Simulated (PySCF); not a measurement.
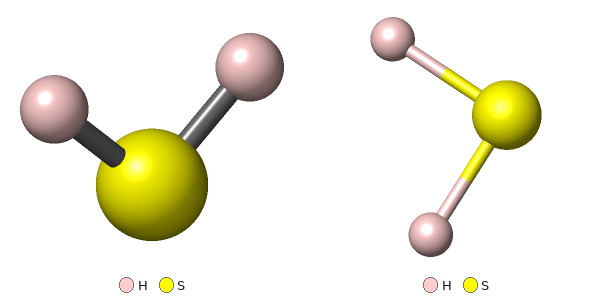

Two views of one molecule.

The computed structure is the end point of a PBE0-D4/def2-TZVP optimisation. No frequency run is at hand to confirm it as a minimum.

Description:

The molecule is H2S. This geometry has C2v symmetry. Coordination: 1 S bent.

A run of the PBE0-D4/def2-TZVP relaxation behind this (3 atoms in its input) took 1.9 s of wall time on 4 threads of Arm Neoverse V2. The host was shared, so the time is rough.
